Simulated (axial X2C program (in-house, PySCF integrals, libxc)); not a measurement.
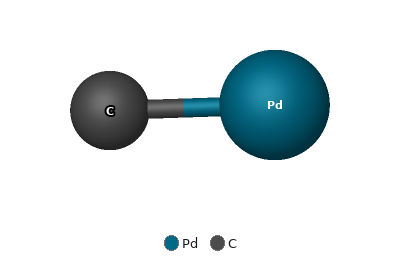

Fig. 1: The molecule at the reference distance of 1.739 Å.

## PdC⁻: relativistic diatomic calculation

System: PdC⁻, single determinant with Ω = 1/2.
Method: PBE0, two-component X2C with atomic mean-field Coulomb and Gaunt terms, Pd dyall-acv3z, C dyall-av3z (cores contracted) (axial X2C program (in-house, PySCF integrals, libxc)).

## Log
```
two-component X2C + atomic mean field  PBE0
basis functions 217  fitting functions 1039  grid points 5075
iter        total energy     max residual
   1      -5080.916800369     8.73e-05
   2      -5080.916800396     2.83e-05
   3      -5080.916800449     1.08e-04
   4      -5080.916800468     1.12e-04
   5      -5080.916800476     2.45e-05
   6      -5080.916800489     2.85e-05
   7      -5080.916800493     1.03e-05
converged
one-electron -7179.33065441  Coulomb 2167.27497032  exact exchange -36.92711084  xc functional -113.29985378  nuclear repulsion 83.98672238  atomic mean-field constant -2.62087416
```

## The points of the curve

| R (Å) | E (hartree) | dipole (D; origin at the first atom, positive when the second is positive) | highest filled (eV) | lowest empty (eV) |
| --- | --- | --- | --- | --- |
| 1.635 | −5080.911365 | −1.89 | 0.32 | 1.93 |
| 1.687 | −5080.915708 | −2.25 | 0.29 | 1.93 |
| 1.739 | −5080.916800 | −2.58 | 0.28 | 1.92 |
| 1.800 | −5080.915030 | −2.94 | 0.28 | 1.90 |
| 1.861 | −5080.910948 | −3.25 | 0.29 | 1.89 |

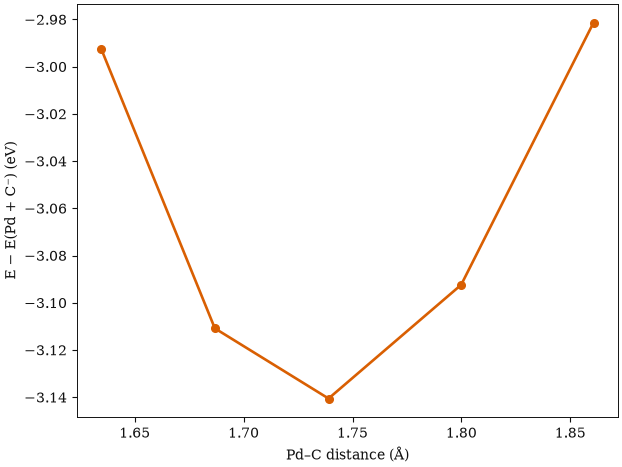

Fig. 2: Energy at 5 bond lengths, for one set of occupations held fixed; the line joins the points. A polynomial of degree 3 through 5 points gives rₑ = 1.734 Å, ωₑ = 793.7 cm⁻¹ and Bₑ = 0.5204 cm⁻¹. The minimum lies 3.14 eV below Pd + C⁻, each computed as one determinant at the same level.

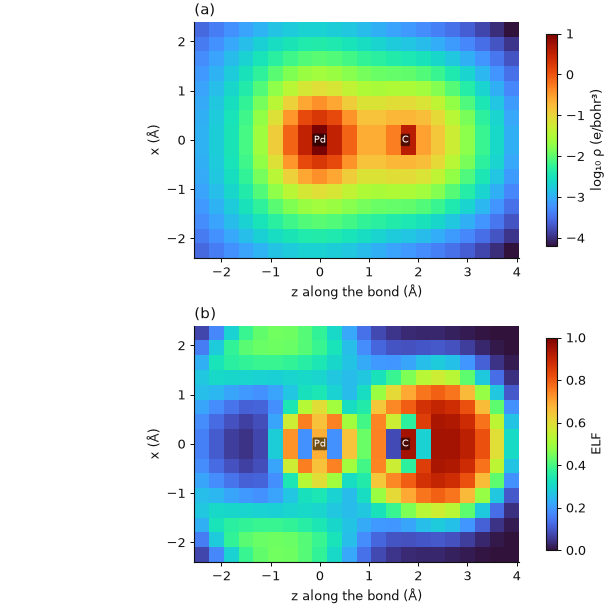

Fig. 3: (a) electron density on a logarithmic scale; (b) electron localisation function, in a plane that holds the axis, at 1.74 Å, on points 0.3 Å apart (one half computed, the other mirrored); the structure near the nuclei is finer than these points.

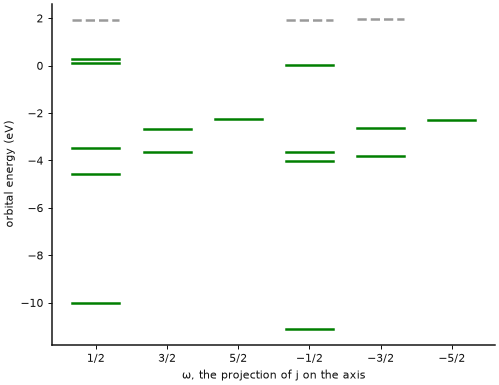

Fig. 4: Orbital energies near the frontier at 1.74 Å, filled (solid) and empty (dashed). The highest filled spinor (1/2; 38 % C p, 36 % Pd s) lies at 0.28 eV, the lowest empty one (1/2; 93 % Pd p, 5 % Pd s) at 1.92 eV. A filled level above zero is held only by the finite basis .

## Input
```
{"zs": [46, 6], "q": -1, "bas": ["dyall-acv3z", "dyall-av3z"], "levels": ["PBE0", "HF", "B3LYP"], "cc": true, "r0": 1.84, "thr": -2.0, "nmax": 90, "npts": 10, "nst": 2, "ntry": 6}
```

The line is the task of a batch: nuclear charges, charge, bases, the levels to run, a first guess of the distance and further settings. This report covers PBE0 with spin-orbit coupling. The log is that of the reference distance 1.739 Å, started from orbitals converged before.

The run was one of a batch that the task file lists, launched with:
```bash
python <driver script> task.json out
```

## Summary

- outcome: converged; a filled level lies above zero
- bond length rₑ: 1.734 Å
- ωₑ: 793.7 cm⁻¹
- energy at the minimum: −5080.91681 hartree
- depth below the fragments: 3.14 eV
- hardware: 1 thread of AMD EPYC (Zen 5), 16 GiB of memory available, shared host
- wall time: 12 s
- peak memory: 1 GiB

## Notes

The highest filled level (PBE0, up to 0.32 eV) lies above zero. That is common for anions, where the functional's self-interaction leaves the outer electrons unbound; only the finite basis holds them, so such levels depend on it. To bear in mind: 5 of the 10 points asked for were kept.
